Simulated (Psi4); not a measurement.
## Frequency calculation, with input and output: AlO (part 1 of 4)

AlO (oxoaluminum), multiplicity 2, computed with B3LYP/6-311G**, UKS (Psi4 1.11).

The geometry was optimised with B3LYP/6-311G**.

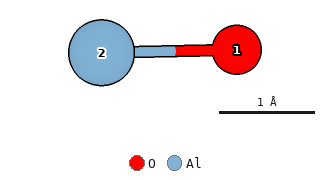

Figure 1. The input geometry (ball-and-stick view, seen at a tilt; atoms are numbered from 1 in the order of the input). Sticks mark near contacts. Bond lengths as drawn: Al–O 1.64 Å.

Input (alo.in)
```
memory 1600 MB

molecule m {
  0 2
  O
  Al 1 1.640406
  units angstrom
}

set reference uks
set t 298.15
set rotational_symmetry_number 1

result, w = freq('b3lyp/6-311G**', return_wfn=True)
```

Machine: 1 thread of Intel Xeon @ 2.50GHz (Skylake/Cascade Lake), 12 GiB of memory available, shared host.

Launched with:
```bash
psi4 alo.in alo.out -n 1
```

Log
```
Psi4 1.11 release

         ----------------------------------------------------------
                                   FINDIF
         ----------------------------------------------------------

  Using finite-differences of gradients to determine vibrational frequencies and
  normal modes. Resulting frequencies are only valid at stationary points.
    Generating geometries for use with 3-point formula.
    Displacement size will be 5.00e-03.
    Number of atoms is 2.
    Number of irreps is 4.
    Number of SALCs is 3.
    Translations projected? 1. Rotations projected? 0.
    Index of SALCs per irrep:
      1 :  0
      2 :
      3 :  1
      4 :  2
    Number of SALCs per irrep:
      Irrep 1: 1
      Irrep 2: 0
      Irrep 3: 1
      Irrep 4: 1
    Number of geometries (including reference) is 5.
    Number of displacements per irrep:
      Irrep 1: 2
      Irrep 2: 0
      Irrep 3: 1
      Irrep 4: 1
 5 displacements needed ...

  //>>>>>>>>>>>>>>>>>>>>>>>>>>>>>>>>>>>//
  //    FiniteDifference Computations  //
  //<<<<<<<<<<<<<<<<<<<<<<<<<<<<<<<<<<<//

    -----------------------------------------------------------------------
                               Psi4 1.11 release

    h
    h
    h

    -----------------------------------------------------------------------

    Memory:     1.5 GiB
    Threads:    1
                ecpint, einsums, f̶o̶r̶t̶e̶, gauxc, gcp, g̶d̶m̶a̶, geometric, g̶p̶u̶_̶d̶f̶c̶c̶,
                i̶n̶t̶e̶g̶r̶a̶t̶o̶r̶x̶x̶, i̶p̶i̶, libefp, m̶d̶i̶, m̶p̶2̶d̶, m̶r̶c̶c̶, ooo,
                o̶p̶e̶n̶f̶e̶r̶m̶i̶o̶n̶p̶s̶i̶4̶, pcmsolver, p̶s̶i̶4̶f̶o̶c̶k̶c̶i̶, p̶s̶i̶x̶a̶s̶,
                p̶y̶e̶i̶n̶s̶u̶m̶s̶, r̶e̶s̶p̶, s̶i̶m̶i̶n̶t̶, s̶n̶s̶m̶p̶2̶,
                v̶2̶r̶d̶m̶_̶c̶a̶s̶s̶c̶f̶

gradient() will perform analytic gradient computation.

   => Loading Basis Set <=

    Name: 6-311G**
    Role: ORBITAL
    Keyword: BASIS

         ---------------------------------------------------------
                                   SCF
                              UKS Reference
                        1 Threads,   1525 MiB Core
         ---------------------------------------------------------

  ==> Geometry <==

    Molecular point group: c2v
    Full point group: C_inf_v

    Geometry (in Bohr), charge = 0, multiplicity = 2:

       Center              X                  Y                   Z               Mass
    ------------   -----------------  -----------------  -----------------  -----------------
         O            0.000000000000     0.000000000000    -1.946195017012    15.994914619570
         AL           0.000000000000     0.000000000000     1.153723057546    26.981538530000

  Running in c2v symmetry.

  Rotational constants: A = ************  B =      0.62384  C =      0.62384 [cm^-1]
  Rotational constants: A = ************  B =  18702.36097  C =  18702.36097 [MHz]
  Nuclear repulsion =   33.549273722285839

  Charge       = 0
  Multiplicity = 2
  Electrons    = 21
  Nalpha       = 11
  Nbeta        = 10

  ==> Algorithm <==

  SCF Algorithm Type is DF.
  DIIS enabled.
  MOM disabled.
  Fractional occupation disabled.
  Guess Type is SAD.
  Energy threshold   = 1.00e-08
  Density threshold  = 1.00e-08
  Integral threshold = 1.00e-12

  ==> Primary Basis <==

  Basis Set: 6-311G**
    Blend: 6-311G**
    Number of shells: 20
    Number of basis functions: 44
    Number of Cartesian functions: 46
    Spherical Harmonics?: true
    Max angular momentum: 2

  ==> DFT Potential <==

   => LibXC <=

    Version 7.1.2

   => Composite Functional: B3LYP <=

    B3LYP Hyb-GGA Exchange-Correlation Functional

    Deriv               =              1
    GGA                 =           TRUE
    Meta                =          FALSE

    Exchange Hybrid     =           TRUE
    MP2 Hybrid          =          FALSE

   => Exchange Functionals <=

    0.0800   Slater exchange
    0.7200         Becke 88

   => Exact (HF) Exchange <=

    0.2000               HF

   => Correlation Functionals <=

    0.1900   Vosko, Wilk & Nusair (VWN5_RPA)
    0.8100   Lee, Yang & Parr

   => LibXC Density Thresholds  <==

    XC_HYB_GGA_XC_B3LYP:  1.00E-15

   => Molecular Quadrature <=

    Radial Scheme          =       TREUTLER
    Pruning Scheme         =           NONE
    Nuclear Scheme         =       TREUTLER

    Blocking Scheme        =         OCTREE
    BS radius alpha        =              1
    Pruning alpha          =              1
    Radial Points          =             75
    Spherical Points       =            302
    Total Points           =          43810
    Total Blocks           =            408
    Max Points             =            255
    Max Functions          =             44
    Weights Tolerance      =       1.00E-15

   => Loading Basis Set <=

    Name: (6-311G** AUX)
    Role: JKFIT
    Keyword: DF_BASIS_SCF

  ==> Integral Setup <==

  DFHelper Memory: AOs need 0.004 GiB; user supplied 1.071 GiB.
  SCF_SUBTYPE=INCORE selected. In-core MEM_DF algorithm will be used.
  Using in-core AOs.

  ==> MemDFJK: Density-Fitted J/K Matrices <==

    J tasked:                   Yes
    K tasked:                   Yes
    wK tasked:                   No
    Memory [MiB]:              1097
    Algorithm:                 Core
    Schwarz Cutoff:           1E-12
    Mask sparsity (%):       0.4132
    Fitting Condition:        1E-10

   => Auxiliary Basis Set <=

  Basis Set: (6-311G** AUX)
    Blend: CC-PVTZ-JKFIT
    Number of shells: 62
    Number of basis functions: 200
    Number of Cartesian functions: 241
    Spherical Harmonics?: true
    Max angular momentum: 4

  Cached 100.0% of DFT collocation blocks in 0.046 [GiB].

  Minimum eigenvalue in the overlap matrix is 2.4001914497E-02.
  Reciprocal condition number of the overlap matrix is 6.7818385261E-03.
    Using symmetric orthogonalization.

  ==> Pre-Iterations <==

  SCF Guess: Superposition of Atomic Densities via on-the-fly atomic UHF (no occupation information).

   -------------------------
    Irrep   Nso     Nmo
   -------------------------
     A1        22      22
     A2         2       2
     B1        10      10
     B2        10      10
   -------------------------
    Total      44      44
   -------------------------

  ==> Iterations <==

                           Total Energy        Delta E     RMS |[F,P]|

   @DF-UKS iter SAD:  -317.02499049004075   -3.17025e+02   0.00000e+00
   @DF-UKS iter   1:  -317.18296644191247   -1.57976e-01   3.92152e-02 DIIS/ADIIS
   @DF-UKS iter   2:  -310.42937827388982    6.75359e+00   8.92091e-02 DIIS/ADIIS
   @DF-UKS iter   3:  -317.08727359189800   -6.65790e+00   4.39308e-02 DIIS/ADIIS
   @DF-UKS iter   4:  -317.62830814355476   -5.41035e-01   9.36669e-03 DIIS/ADIIS
   @DF-UKS iter   5:  -317.65269237925332   -2.43842e-02   6.52439e-04 DIIS/ADIIS
   @DF-UKS iter   6:  -317.65297443324511   -2.82054e-04   2.83157e-04 DIIS/ADIIS
   @DF-UKS iter   7:  -317.65309839178076   -1.23959e-04   9.66831e-05 DIIS
   @DF-UKS iter   8:  -317.65312904464713   -3.06529e-05   6.86085e-05 DIIS
   @DF-UKS iter   9:  -317.65313107088815   -2.02624e-06   2.18100e-05 DIIS
   @DF-UKS iter  10:  -317.65313126654024   -1.95652e-07   1.70462e-06 DIIS
   @DF-UKS iter  11:  -317.65313126881028   -2.27004e-09   1.22827e-06 DIIS
   @DF-UKS iter  12:  -317.65313126949718   -6.86896e-10   1.56890e-07 DIIS
   @DF-UKS iter  13:  -317.65313126952157   -2.43858e-11   9.91084e-08 DIIS
   @DF-UKS iter  14:  -317.65313126952651   -4.94538e-12   8.98613e-09 DIIS
  Energy and wave function converged.

  ==> Post-Iterations <==

   Electrons on quadrature grid:
      Nalpha   =   11.0000014617 ; deviation = 1.462e-06
      Nbeta    =   10.0000011957 ; deviation = 1.196e-06
      Ntotal   =   21.0000026574 ; deviation = 2.657e-06

   @Spin Contamination Metric:   8.141050369E-03
   @S^2 Expected:                7.500000000E-01
   @S^2 Observed:                7.581410504E-01
   @S   Expected:                5.000000000E-01
   @S   Observed:                5.000000000E-01

    Orbital Energies [Eh]
    ---------------------

    Alpha Occupied:

       1A1   -56.042377     2A1   -19.088586     3A1    -4.151885
       1B1    -2.704576     1B2    -2.704576     4A1    -2.704247
       5A1    -0.892273     6A1    -0.380626     2B2    -0.288470
       2B1    -0.288470     7A1    -0.274072

    Alpha Virtual:

       3B1    -0.051784     3B2    -0.051784     8A1     0.021857
       4B2     0.102307     4B1     0.102307     9A1     0.113947
      10A1     0.214574    11A1     0.452979     1A2     0.452980
       5B2     0.514860     5B1     0.514860    12A1     0.628250
       6B2     0.646677     6B1     0.646677    13A1     0.773179
       7B2     0.885549     7B1     0.885549    14A1     0.942758
      15A1     1.326130    16A1     2.868248     2A2     2.868277
       8B1     2.932347     8B2     2.932347    17A1     3.292797
      18A1     4.095055     9B2     4.817426     9B1     4.817426
      19A1     4.890766    10B2     7.862557    10B1     7.862557
      20A1     8.106869    21A1    49.778480    22A1   120.014282

    Beta Occupied:

       1A1   -56.040214     2A1   -19.075907     3A1    -4.149179
       1B2    -2.703110     1B1    -2.703110     4A1    -2.697833
       5A1    -0.856160     6A1    -0.317856     2B2    -0.276340
       2B1    -0.276340

    Beta Virtual:

       7A1    -0.168509     3B1    -0.036658     3B2    -0.036658
       8A1     0.028998     4B2     0.108103     4B1     0.108103
       9A1     0.130795    10A1     0.231183    11A1     0.463261
       1A2     0.463261     5B2     0.532434     5B1     0.532434
      12A1     0.650691     6B2     0.653282     6B1     0.653282
      13A1     0.790837     7B2     0.894241     7B1     0.894241
      14A1     0.981960    15A1     1.343570    16A1     2.876852
       2A2     2.876880     8B1     2.971899     8B2     2.971899
      17A1     3.337240    18A1     4.102626     9B2     4.829610
       9B1     4.829610    19A1     4.944512    10B2     7.864676
      10B1     7.864676    20A1     8.113859    21A1    49.791107
      22A1   120.016595

    Final Occupation by Irrep:
             A1    A2    B1    B2
    DOCC [     6,    0,    2,    2 ]
    SOCC [     1,    0,    0,    0 ]
    NA   [     7,    0,    2,    2 ]
    NB   [     6,    0,    2,    2 ]

  @DF-UKS Final Energy:  -317.65313126952651

   => Energetics <=

    Nuclear Repulsion Energy =             33.5492737222858395
    One-Electron Energy =                -508.0763630126310204
    Two-Electron Energy =                 178.8487002901618439
    DFT Exchange-Correlation Energy =     -21.9747422693431531
    Empirical Dispersion Energy =           0.0000000000000000
    VV10 Nonlocal Energy =                  0.0000000000000000
    Total Energy =                       -317.6531312695265115

  UHF NO Occupations:
  HONO-2 :    2 B1 1.9997918
  HONO-1 :    6 A1 1.9964394
  HONO-0 :    7 A1 1.0000000
  LUNO+0 :    8 A1 0.0035606
  LUNO+1 :    3 B2 0.0002082
  LUNO+2 :    3 B1 0.0002082
  LUNO+3 :    9 A1 0.0000984

Computation Completed

Properties will be evaluated at   0.000000,   0.000000,   0.000000 [a0]

Properties computed using the SCF density matrix

 Multipole Moments:

 ------------------------------------------------------------------------------------
     Multipole            Electronic (a.u.)      Nuclear  (a.u.)        Total (a.u.)
 ------------------------------------------------------------------------------------

 L = 1.  Multiply by 2.5417464519 to convert [e a0] to [Debye]
 Dipole X            :          0.0000000            0.0000000            0.0000000
 Dipole Y            :          0.0000000            0.0000000            0.0000000
 Dipole Z            :          2.0623895           -0.5711604            1.4912291
 Magnitude           :                                                    1.4912291

 ------------------------------------------------------------------------------------

	total time  =          3 seconds =       0.05 minutes

         ------------------------------------------------------------
                                   SCF GRAD
         ------------------------------------------------------------

  ==> Geometry <==

    Molecular point group: c2v
    Full point group: C_inf_v

    Geometry (in Bohr), charge = 0, multiplicity = 2:

       Center              X                  Y                   Z               Mass
    ------------   -----------------  -----------------  -----------------  -----------------
         O            0.000000000000     0.000000000000    -1.946195017012    15.994914619570
         AL           0.000000000000     0.000000000000     1.153723057546    26.981538530000

  Nuclear repulsion =   33.549273722285839

  ==> Basis Set <==

  Basis Set: 6-311G**
    Blend: 6-311G**
    Number of shells: 20
    Number of basis functions: 44
    Number of Cartesian functions: 46
    Spherical Harmonics?: true
    Max angular momentum: 2

  ==> DFJKGrad: Density-Fitted SCF Gradients <==

    Gradient:                    1
    J tasked:                  Yes
    K tasked:                  Yes
    wK tasked:                  No
    Integrals threads:           1
    Memory [MiB]:             1144
    Schwarz Cutoff:          1E-12
    Fitting Condition:       1E-10

   => Auxiliary Basis Set <=

  Basis Set: (6-311G** AUX)
    Blend: CC-PVTZ-JKFIT
    Number of shells: 62
    Number of basis functions: 200
    Number of Cartesian functions: 241
    Spherical Harmonics?: true
    Max angular momentum: 4

   => Molecular Quadrature <=

    Radial Scheme          =       TREUTLER
    Pruning Scheme         =           NONE
    Nuclear Scheme         =       TREUTLER

    Blocking Scheme        =         OCTREE
    BS radius alpha        =              1
    Pruning alpha          =              1
    Radial Points          =             75
    Spherical Points       =            302
    Total Points           =          43810
    Total Blocks           =            408
    Max Points             =            255
    Max Functions          =             44
    Weights Tolerance      =       1.00E-15

  -Total Gradient:
     Atom            X                  Y                   Z
    ------   -----------------  -----------------  -----------------
       1       -0.000000000000     0.000000000000     0.000209330062
       2       -0.000000000000     0.000000000000    -0.000192944853

	total time  =          0 seconds =       0.00 minutes

    Psi4 run time: 0:00:03.43

    -----------------------------------------------------------------------
                               Psi4 1.11 release

    h
    h
    h

    -----------------------------------------------------------------------

    Memory:     1.5 GiB
    Threads:    1
                ecpint, einsums, f̶o̶r̶t̶e̶, gauxc, gcp, g̶d̶m̶a̶, geometric, g̶p̶u̶_̶d̶f̶c̶c̶,
                i̶n̶t̶e̶g̶r̶a̶t̶o̶r̶x̶x̶, i̶p̶i̶, libefp, m̶d̶i̶, m̶p̶2̶d̶, m̶r̶c̶c̶, ooo,
                o̶p̶e̶n̶f̶e̶r̶m̶i̶o̶n̶p̶s̶i̶4̶, pcmsolver, p̶s̶i̶4̶f̶o̶c̶k̶c̶i̶, p̶s̶i̶x̶a̶s̶,
                p̶y̶e̶i̶n̶s̶u̶m̶s̶, r̶e̶s̶p̶, s̶i̶m̶i̶n̶t̶, s̶n̶s̶m̶p̶2̶,
                v̶2̶r̶d̶m̶_̶c̶a̶s̶s̶c̶f̶

gradient() will perform analytic gradient computation.

  ==> Geometry <==

    Molecular point group: c2v
    Full point group: C_inf_v

    Geometry (in Bohr), charge = 0, multiplicity = 2:

       Center              X                  Y                   Z               Mass
    ------------   -----------------  -----------------  -----------------  -----------------
         O            0.000000000000     0.000000000000    -1.947185614246    15.994914619570
         AL           0.000000000000     0.000000000000     1.154310293080    26.981538530000

  Running in c2v symmetry.

  Rotational constants: A = ************  B =      0.62321  C =      0.62321 [cm^-1]
  Rotational constants: A = ************  B =  18683.33680  C =  18683.33680 [MHz]
  Nuclear repulsion =   33.532206105554224

  Charge       = 0
  Multiplicity = 2
  Electrons    = 21
  Nalpha       = 11
  Nbeta        = 10

  ==> MemDFJK: Density-Fitted J/K Matrices <==

    J tasked:                   Yes
    K tasked:                   Yes
    wK tasked:                   No
    Memory [MiB]:              1097
    Algorithm:                 Core
    Schwarz Cutoff:           1E-12
    Mask sparsity (%):       0.5165
    Fitting Condition:        1E-10

   => Auxiliary Basis Set <=

  Basis Set: (6-311G** AUX)
    Blend: CC-PVTZ-JKFIT
    Number of shells: 62
    Number of basis functions: 200
    Number of Cartesian functions: 241
    Spherical Harmonics?: true
    Max angular momentum: 4

  Cached 100.0% of DFT collocation blocks in 0.046 [GiB].
```

Time and hardware: the Psi4 run behind this (2 atoms in its input) needed 19 s of wall time on one thread of Intel Xeon Platinum 8259CL (Skylake/Cascade Lake). The machine was shared with other jobs, which can slow a run.
